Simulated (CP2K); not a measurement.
# AM1 run of C2H6OS (SMILES CC(O)S)

What is the energy change on altering one bond length of C2H6OS at AM1? Input form: an ASE script.

Program for the calculation: CP2K 2026.2.

2 further runs of the same task are left out: 1 that didn't finish, 1 set aside as unsound or not needed.

### 1 Starting point

C2H6OS has 10 atoms, charge 0, and is taken as a singlet. SMILES: `CC(O)S`. The shape is that of a GFN2-xTB optimisation. This is one conformer, not always the lowest.

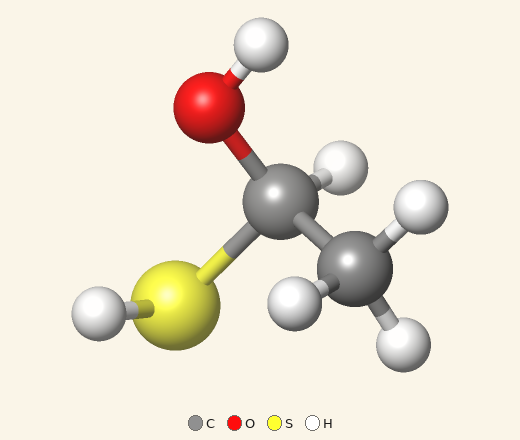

The structure, seen from a chosen angle (carbon grey, oxygen red, sulfur yellow, hydrogen white).

### 2 Energy and forces at AM1

job.py

```python
import numpy as np
from ase import Atoms
from ase.calculators.cp2k import CP2K

atoms = Atoms(['C', 'C', 'O', 'S', 'H', 'H', 'H', 'H', 'H', 'H'],
              positions=[(-0.887230, 0.560600, -0.170890),
                         (0.133620, -0.551640, 0.029190),
                         (0.902500, -0.381690, 1.187080),
                         (1.312810, -0.619290, -1.367330),
                         (-1.405510, 0.421890, -1.115520),
                         (-1.617360, 0.549400, 0.637960),
                         (-0.387410, 1.527350, -0.178640),
                         (-0.361570, -1.532920, 0.016180),
                         (0.339240, -0.450010, 1.965820),
                         (1.970930, 0.476310, -1.003830)])
atoms.set_cell([13.6, 13.1, 13.3])
atoms.center()
inp = """
&FORCE_EVAL
  METHOD QS
  &DFT
    CHARGE 0
    MULTIPLICITY 1
    &QS
      METHOD AM1
      EPS_DEFAULT 1.0E-10
      &SE
        &COULOMB
          CUTOFF [angstrom] 50
          RC_RANGE [angstrom] 0
        &END COULOMB
        &EXCHANGE
          CUTOFF [angstrom] 50
          RC_RANGE [angstrom] 0
        &END EXCHANGE
      &END SE
    &END QS
    &POISSON
      PERIODIC NONE
      POISSON_SOLVER ANALYTIC
    &END POISSON
    &SCF
      SCF_GUESS ATOMIC
      EPS_SCF 1.0E-07
      MAX_SCF 80
      ADDED_MOS 4
      &DIAGONALIZATION
        ALGORITHM STANDARD
      &END DIAGONALIZATION
      &MIXING
        METHOD DIRECT_P_MIXING
        ALPHA 0.4
      &END MIXING
    &END SCF
    &PRINT
      &MOMENTS
        PERIODIC F
        REFERENCE COM
        MAX_MOMENT 1
      &END MOMENTS
      &MO ON
        ENERGIES T
        OCCUPATION_NUMBERS T
        NDIGITS 6
        &EACH
          QS_SCF 0
        &END EACH
        ADD_LAST NUMERIC
      &END MO
      &HIRSHFELD OFF
      &END HIRSHFELD
    &END PRINT
  &END DFT
  &SUBSYS
  &END SUBSYS
&END FORCE_EVAL
"""
calc = CP2K(command="cp2k.psmp -s", label="run", inp=inp, basis_set=None, basis_set_file=None, potential_file=None, pseudo_potential=None, xc=None, cutoff=None, max_scf=None, charge=None, uks=False,
            force_eval_method=None, print_level="LOW", poisson_solver=None, stress_tensor=False)
atoms.calc = calc
print("E / eV:", round(atoms.get_potential_energy(), 6))
forces = atoms.get_forces()
print(np.array2string(forces, precision=5, suppress_small=True))
print("largest force / (eV/A): %.4f" % np.linalg.norm(forces, axis=1).max())
```

The run is started by

```
$ OMP_NUM_THREADS=1 python job.py
```

What it wrote:

```text
E / eV: -853.875263
[[ 0.96709 -0.87929  0.30303]
 [-0.05398  0.40092 -0.91796]
 [ 0.57993  0.21521  0.26617]
 [-0.39826  0.32347  0.77876]
 [-0.51382 -0.18007 -0.98289]
 [-0.66501 -0.03435  0.79856]
 [ 0.4847   0.95715  0.01536]
 [-0.34215 -0.70401  0.00764]
 [-0.22698 -0.00766 -0.05201]
 [ 0.16849 -0.09138 -0.21665]]
largest force / (eV/A): 1.3417
```

run.out:

```text
CP2K| version string:                                       CP2K version 2026.2
 CP2K| Input file name                                                   run.inp

[... 19 lines left out ...]
 *** WARNING in qs_kind_types.F:2264 :: Information provided in the input ***
[... 5 lines left out ...]
 *** WARNING in qs_kind_types.F:2264 :: Information provided in the input ***
[... 78 lines left out ...]
  *** SCF run converged in    20 steps ***
[... 9 lines left out ...]
  Heat of formation [kcal/mol]:                               -50.59900898351809
[... 14 lines left out ...]
 SE_DIPOLE| Moment [a.u.]           0.77295678      -0.36757771      -0.48217497
[... 1 line left out ...]
 SE_DIPOLE| Derivative [a.u.]       0.00000000       0.00000000       0.00000000
[... 27 lines left out ...]
 -------------------------------------------------------------------------------
```

It took 1.3 s on 1 thread of AMD EPYC 9R45 (Zen 5), shared host; peak memory 0.19 GiB.

### 3 The distorted shape

job.py

```python
import numpy as np
from ase import Atoms
from ase.calculators.cp2k import CP2K

atoms = Atoms(['C', 'C', 'O', 'S', 'H', 'H', 'H', 'H', 'H', 'H'],
              positions=[(-1.282097, -0.096752, -0.388987),
                         (-0.261247, -1.208992, -0.188907),
                         (0.507633, -1.039042, 0.968983),
                         (0.917943, -1.276642, -1.585427),
                         (-1.800377, -0.235462, -1.333617),
                         (-2.012227, -0.107952, 0.419863),
                         (-0.782277, 0.869998, -0.396737),
                         (-0.756437, -2.190272, -0.201917),
                         (-0.055627, -1.107362, 1.747723),
                         (1.970930, 0.476310, -1.003830)])
atoms.set_cell([14.0, 13.1, 13.3])
atoms.center()
inp = """
&FORCE_EVAL
 METHOD QUICKSTEP
 &DFT
  CHARGE 0
  MULTIPLICITY 1
  ! Quickstep
  &QS
   METHOD AM1
   EPS_DEFAULT 1.0E-10
   &SE
    &COULOMB
     CUTOFF [angstrom] 50
     RC_RANGE [angstrom] 0
    &END COULOMB
    &EXCHANGE
     CUTOFF [angstrom] 50
     RC_RANGE [angstrom] 0
    &END EXCHANGE
   &END SE
  &END QS
  ! cluster boundary conditions
  &POISSON
   PERIODIC NONE
   POISSON_SOLVER ANALYTIC
  &END POISSON
  &SCF
   SCF_GUESS ATOMIC
   EPS_SCF 1.0E-07
   MAX_SCF 80
   ADDED_MOS 4
   &DIAGONALIZATION
    ALGORITHM STANDARD
   &END DIAGONALIZATION
   &MIXING
    METHOD DIRECT_P_MIXING
    ALPHA 0.4
   &END MIXING
  &END SCF
  ! extra output
  &PRINT
   &MOMENTS
    PERIODIC F
    REFERENCE COM
    MAX_MOMENT 1
   &END MOMENTS
   &MO ON
    ENERGIES T
    OCCUPATION_NUMBERS T
    NDIGITS 6
    &EACH
     QS_SCF 0
    &END EACH
    ADD_LAST NUMERIC
   &END MO
   &HIRSHFELD OFF
   &END HIRSHFELD
  &END PRINT
 &END DFT
 ! atoms, cell and kinds
 &SUBSYS
 &END SUBSYS
&END FORCE_EVAL
"""
cp2k = CP2K(command="cp2k.psmp -s", label="qs", inp=inp, basis_set=None, basis_set_file=None, potential_file=None, pseudo_potential=None, xc=None, cutoff=None, max_scf=None, charge=None, uks=False,
            force_eval_method=None, print_level="LOW", poisson_solver=None, stress_tensor=False)
atoms.calc = cp2k
e = atoms.get_potential_energy()
f = atoms.get_forces()
print(f"energy = {e:.6f} eV")
print("forces (eV/angstrom):")
for s, v in zip(atoms.get_chemical_symbols(), f):
    print(f"{s:2s} {v[0]:10.5f} {v[1]:10.5f} {v[2]:10.5f}")
```

The run is started by

```
$ OMP_NUM_THREADS=1 python job.py
```

What it wrote:

```text
energy = -851.033572 eV
forces (eV/angstrom):
C     0.95864   -0.87647    0.32051
C     0.26333    0.52993   -1.17642
O     0.61591    0.27656    0.29502
S     1.73401    3.94918    2.02499
H    -0.50641   -0.17948   -0.98188
H    -0.66950   -0.02885    0.79903
H     0.48423    0.95091    0.00958
H    -0.34713   -0.71279    0.00802
H    -0.23116   -0.02217   -0.05554
H    -2.30192   -3.88682   -1.24331
```

qs.out:

```text
CP2K| version string:                                       CP2K version 2026.2
 CP2K| Input file name                                                    qs.inp

[... 19 lines left out ...]
 *** WARNING in qs_kind_types.F:2264 :: Information provided in the input ***
[... 5 lines left out ...]
 *** WARNING in qs_kind_types.F:2264 :: Information provided in the input ***
[... 81 lines left out ...]
  *** SCF run converged in    23 steps ***
[... 9 lines left out ...]
  Heat of formation [kcal/mol]:                                14.93194176743613
[... 14 lines left out ...]
 SE_DIPOLE| Moment [a.u.]           0.50429033      -0.79216973      -0.60707864
[... 1 line left out ...]
 SE_DIPOLE| Derivative [a.u.]       0.00000000       0.00000000       0.00000000
[... 27 lines left out ...]
 -------------------------------------------------------------------------------
```

It took 1.3 s on 1 thread of AMD EPYC 9R45 (Zen 5), shared host; peak memory 0.19 GiB.

### 4 Outcome

Level: AM1.

```
                                                          quantity           value
                                         first shape: total energy    -31.37934 Eh
                                        first shape: dipole moment          2.50 D
                                          first shape: HOMO energy        -9.10 eV
                                          first shape: LUMO energy         0.63 eV
                                        first shape: HOMO–LUMO gap         9.74 eV
                                    first shape: heat of formation  -50.6 kcal/mol
                                     distorted shape: total energy    -31.27491 Eh
                                    distorted shape: dipole moment          2.84 D
                                      distorted shape: HOMO energy        -8.77 eV
                                      distorted shape: LUMO energy        -1.11 eV
                                    distorted shape: HOMO–LUMO gap         7.66 eV
                                distorted shape: heat of formation   14.9 kcal/mol
energy change with the S4–H10 bond stretched from 1.329 to 2.126 Å        2.842 eV
```

What this shows: One bond (distorted shape) is far stretched, which a spin-restricted single reference describes badly. With the S4–H10 bond stretched from 1.329 to 2.126 Å the energy rises by 2.84 eV (274 kJ/mol). The first shape isn't relaxed at this level, so the change isn't measured from a minimum. A restricted reference can't describe the breaking bond well at this length.
